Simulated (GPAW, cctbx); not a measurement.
## Bonding in GaN as X-rays see it

Question: by how much does bonding change the X-ray structure factors of GaN, how firmly does DFT give the change, and what does a routine refinement make of it?

The structure was built from the rock-salt structure type, with a starting volume within about 10 % of a database entry's, and then relaxed; it need not be the stable form. All numbers below are calculated.

**1. Find the equilibrium geometry**

The density hangs on the geometry, so cell and atoms are relaxed first, with the symmetry held. The cutoff is set higher than for the density because stress converges slowly with plane waves.

Settings: GPAW 26.7.0, PBE, 900 eV, 6×6×6 k-points, Fermi–Dirac width 0.05 eV, BFGS to 0.03 eV/Å.

```text
cell
1.0
     0.000000000    2.027441044    2.027441044
     2.027441044    0.000000000    2.027441044
     2.027441044    2.027441044    0.000000000
Ga N
1 1
Direct
0.000000000 0.000000000 0.000000000
0.500000000 0.500000000 0.500000000
```

```console
$ OMP_NUM_THREADS=1 mpirun -n 4 gpaw python run.py > gpaw.log
```

```text
BFGS:    0      -10.895490        2.958002
BFGS:    1      -11.187172        1.658278
BFGS:    2      -11.342583        0.294357
BFGS:    3      -11.348713        0.041709
BFGS:    4      -11.348889        0.001557
cell  3.0289 3.0289 3.0289  60.00 60.00 60.00
volume 19.650 A^3, largest force 0.000 eV/A, largest stress 0.03 GPa
```

The cell moved far, while the k-mesh and basis were chosen for the start, so the final shape may be somewhat biased.

After 4 steps the volume has changed by +17.9 % and the energy by -0.453 eV; the largest stress left is 0.03 GPa. It took 11 s on 4 cores of Arm Neoverse V1 (shared host), peak memory 0.66 GiB.

Relaxed structure: Fm-3m (no. 225), a = 4.2836 Å, b = 4.2836 Å, c = 4.2836 Å, α = 90.00°, β = 90.00°, γ = 90.00°.

```csv
atom,mult.,x,y,z
Ga1,4,0,0,0
N1,4,1/2,0,0
```

**2. Density and charge transfer**

X-rays see the whole electron density, so the PAW density is rebuilt with its core regions. Subtracting spherical free atoms from the same code cancels the cores and leaves the deformation density Δρ, the part due to bonding.

Settings: PBE, 550 eV, 8×8×8 k-points, Fermi–Dirac width 0.05 eV; primitive cell of 2 atoms.

```console
$ OMP_NUM_THREADS=1 mpirun -n 4 gpaw python run.py > gpaw.log
```

```text
|iter:   1|       0s |  -12.573171 | -0.28 |       |
|iter:   2|       0s |  -12.172411 | -1.89 | -0.60 |
|iter:   3|       0s |  -11.042896 | -0.67 | -0.65 |
...
|iter:   6|       1s |  -11.038935c| -5.53 | -2.84 |
|iter:   7|       1s |  -11.038945c| -6.16 | -3.20 |
|iter:   8|       1s |  -11.038945c| -8.19c| -4.40c|
```

```text
grid (36, 36, 36)  electrons 38.000  moved by bonding 0.555 e
deformation density beyond 0.5 A of the nuclei: max 0.165, min -0.112 e/A^3
atom        x       y       z   Voronoi charge  moment
Ga1    0.0000  0.0000  0.0000      0.467       0.00
N 2    0.5000  0.5000  0.5000     -0.467       0.00
mean inner potential of superposed free atoms 22.954 V
total magnetic moment 0.000 muB
```

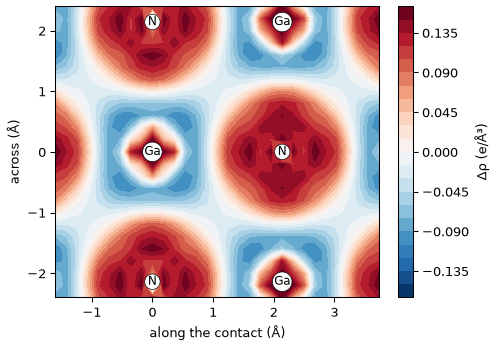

Deformation density in a plane through the shortest contact of the Ga atom at the origin; red gains electrons, blue loses them.

N gains most (-0.47 e) and Ga loses most (+0.47 e), as electronegativity suggests. Such charges fall far short of formal ones, since overlapping free atoms already put density on their neighbours. Along the shortest contact from the Ga atom at the map's origin, Ga–N at 2.14 Å, Δρ is +0.04 e/Å³ at the midpoint; the highest value on the line, +0.17, lies at the edge of the range, 0.5 Å from N, and is an atomic rather than a bond feature: little sits at the middle, as in a polar contact, whose build-up shifts to the more electronegative atom. At the midpoints of other shortest contacts it is -0.02 (Ga–Ga, 3.03 Å) e/Å³. Point values carry grid noise of about 0.01 e/Å³. The run needed 8 iterations, 4.9 s.

**3. From the density to structure factors**

The Fourier components of Δρ, added to those of the free atoms, give the static X-ray structure factors; the Mott–Bethe relation turns them into the Fourier components V of the potential that fast electrons feel.

```text
static structure factors of the conventional cell: F in electrons, V (Mott-Bethe) in volts
   h  k  l      d  |F| table  |F| free   |F| DFT   change   |V| free  |V| DFT  change %
   1  1  1  2.4731    81.309    81.265    79.776   -1.489     5.255    5.787     10.1
   0  2  0  2.1418   111.242   110.924   111.703    0.780    10.988   10.780     -1.9
   0  2  2  1.5145    93.664    93.266    93.350    0.083     7.856    7.845     -0.1
   1  3  1  1.2916    64.745    64.417    64.838    0.421     3.072    3.031     -1.3
   2  2  2  1.2366    82.009    81.772    81.758   -0.014     6.262    6.263      0.0
   0  4  0  1.0709    73.462    73.328    73.575    0.247     5.261    5.245     -0.3
   1  3  3  0.9827    53.094    52.893    53.132    0.239     2.428    2.414     -0.6
   0  4  2  0.9578    66.854    66.770    66.876    0.106     4.560    4.554     -0.1
```

The largest X-ray change is -1.49 e on 111, 1.8 % of |F|. For electrons V goes as (Z − F)/g², so a change of F counts against Z − F, which is small at low angle and wherever the atoms' terms cancel: |V| of 111 moves by +10.1 % (5.25 to 5.79 V) against -1.8 % in |F|. The last three rows change by 0.25 e or less, against 1.49 e at the top: the effect is concentrated at low angle. The tabulated Hartree–Fock atoms differ from the free DFT atoms by up to 0.40 e, so the choice of reference atom matters too.

**4. The functional ladder**

The same geometry is run with other functionals, to see whether the bonding signal is larger than the spread between approximations. Free atoms are LDA for LDA and PBE otherwise, meta-GGAs and hybrids keep PBE cores; hybrids take a coarser mesh, so PBE is repeated on it.

```
                run  ΔF 111 (e)  ΔF 020 (e)  ΔF 131 (e)  q(N) (e)  moved (e)     time
                PBE      -1.489      +0.780      +0.421    -0.467      0.555    4.9 s
                LDA      -1.426      +0.750      +0.407    -0.447      0.534    4.7 s
               RPBE      -1.514      +0.790      +0.459    -0.480      0.569    4.9 s
             r2SCAN      -1.591      +0.831      +0.493    -0.508      0.604    7.3 s
        HSE06 5×5×5      -1.605      +0.782      +0.493    -0.510      0.602  4.1 min
          PBE 5×5×5      -1.511      +0.794      +0.424    -0.474      0.563    4.4 s
         PBE 300 eV      -1.111      +0.423      +0.772    -0.409      0.601      4 s
         PBE 750 eV      -1.508      +0.799      +0.398    -0.469      0.555      5 s
          PBE 3×3×3      -1.643      +0.907      +0.439    -0.512      0.612    4.1 s
PBE 2×2×2 (unsound)      -1.684      +1.147      +0.412    -0.518      0.650    4.3 s
```

At the base's settings ΔF(111) spans -1.591 to -1.426 e, a spread of 11 % of the PBE value; over the three listed reflections the spread is at most 20 %, so sign and size hold across the functionals. Like for like on the coarse mesh, ΔF(111) goes from -1.511 e (PBE) to -1.605 e (HSE06), at 57 times the time; the mesh alone moves PBE by -0.022 e. The run marked unsound (k-mesh far too coarse) misses ΔF(111) by 0.195 e. The hybrid runs use crystal symmetry and a single coarse mesh, with no separate check of either. Times are from shared hosts.

**5. Refining ordinary atoms against data with bonding**

Routine crystallography fits spherical atoms. To see the bias, intensities are simulated from tabulated atoms plus the DFT change ΔF, so that bonding alone can misfit (892 reflections of the full sphere, merged to the counts below, to 0.45 Å, 0.5 % proportional noise plus counting noise, assumed isotropic U as listed, Δρ smeared by the mean U) and refined with cctbx over different ranges.

```csv
range,data,R1,GooF,U Ga1 (true 0.0035),U N1 (true 0.0054),largest shift (Å),"Δρ max, min (e/Å³)"
all data,39,0.0030,2.94,0.0035,0.0055,0.0000,"0.16, -0.15"
"low resolution, d > 0.84",9,0.0050,5.77,0.0031,0.0061,0.0000,"0.16, -0.11"
"high order, d < 0.75",27,0.0014,0.90,0.0035,0.0054,0.0000,"0.05, -0.08"
"occupancies free, d > 0.7",15,0.0034,4.29,0.0034,0.0068,0.0000,"0.15, -0.10"
```

With all data GooF is 2.94, so the misfit of spherical atoms stands above the noise; the top residual peak lies 0.64 Å from N and 1.50 Å from Ga. No U is off by more than 3 s.u. at low resolution. Symmetry fixes every coordinate, so the shifts are zero by construction. With Ga1 held at 1 and the scale free, the other occupancies refine to N1 1.034(0.019), within three s.u. of full.

**6. Answer**

Bonding moves 0.56 e in the primitive cell of GaN and changes the structure factors of the conventional cell in the table above by at most 1.49 e (111, 1.8 %). The shortest bond, Ga–N, has Δρ = +0.04 e/Å³ at its midpoint, low for a shared bond; with the charge transfer this is a polar contact. At the base's settings ΔF(111) spans -1.591 to -1.426 e, a spread of 11 % of the PBE value; over the three listed reflections the spread is at most 20 %, so sign and size hold across the functionals. With all data GooF is 2.94, so the misfit of spherical atoms stands above the noise. Limits: static density, frozen cores, no spin–orbit coupling.

[Outputs are excerpts: Python notices, other lines and further rows are left out; steps that failed or that the build refused (PBEsol, TPSS) are not shown.]

[Logs are printed without paths, hosts, clocks, repeated set-up lines and the standing remarks that a program may print on its own settings, such as how far it seeks lower states.]
